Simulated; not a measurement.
# C on Zr(0001): the work function

The potential energy of an electron, averaged over planes parallel to the surface, for a clean slab of Zr(0001) and one with C on its upper face (PBE). Zero is each slab's Fermi level.

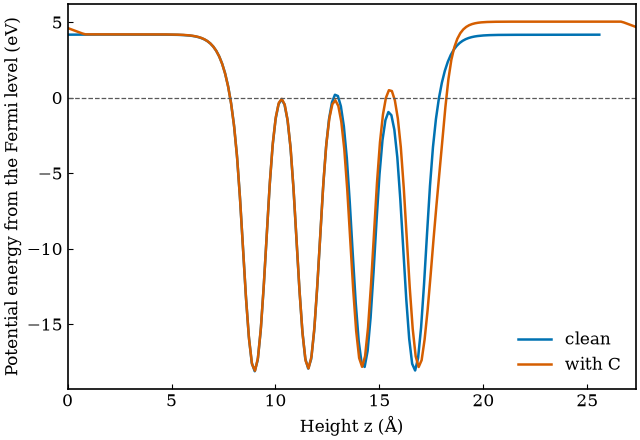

There is one C atom to 18.1 Å² of surface. C raises the work function of the covered face from 4.17 to 5.03 eV; the bare lower face of the same slab stays at 4.19 eV. A rise means that the layer carries a dipole with its negative end outwards, of 0.09 e Å for each adsorbate. The slopes at the cell's edges are the counter-step of the dipole correction.

Values given without a source come from calculations.

Wall times of the underlying runs (PBE, cutoff 420 eV), all on 4 threads of Intel Xeon Platinum 8259CL at 2.50GHz (Skylake/Cascade Lake), shared host:

| run | formula | atoms | k-mesh | wall time |
| --- | --- | --- | --- | --- |
| relaxation of atoms | Zr | 4 | 12×12×1 | 17 s |
| relaxation of atoms and DOS | Zr8C | 18 | 6×6×1 | 4.9 min |
